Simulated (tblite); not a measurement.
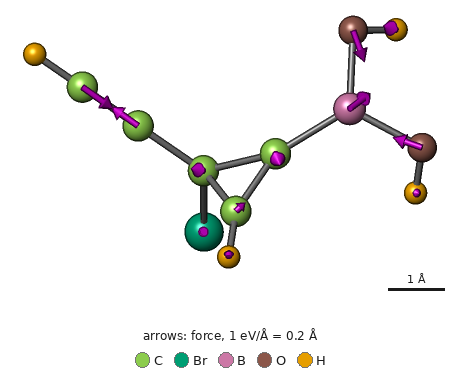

Starting geometry of C₅H₄BBrO₂ with the computed forces as purple arrows. The picture is a ball-and-stick view, seen face on.

Computed with tblite 0.8.0, GFN2-xTB geometry optimisation, gas phase. 

Is this structure relaxed? If not, where do the atoms go?

It isn't relaxed: the largest force vector, on a C atom, is 3.56 eV/Å. The final displacements follow the starting forces only in part (cosine between the two patterns 0.41). The atom that moves furthest after the best rigid fit is an H atom (0.54 Å). By element the largest moves are H 0.54 Å, B 0.40 Å, O 0.36 Å, Br 0.20 Å, C 0.18 Å. Near-neighbour distances that change, for instance: B–O 1.481 → 1.341 Å, B–O 1.471 → 1.357 Å, Br–C 1.921 → 2.006 Å, H–O 1.007 → 0.958 Å. Among the angles between lasting bonds that change: C–C–B 141.5° → 153.1°, B–O–H 106.3° → 117.7°, C–C–B 154.8° → 144.2°. Among other motions, torsion angles change about B–O by about 45°. Over 70 geometry steps the energy falls by 147.1 kJ/mol.

The GFN2-xTB geometry optimisation behind this (13 atoms in its input) needed 0.84 s (wall time) on one thread of Arm Neoverse N1, with a peak memory of 0.18 GiB. The host was shared with other jobs.
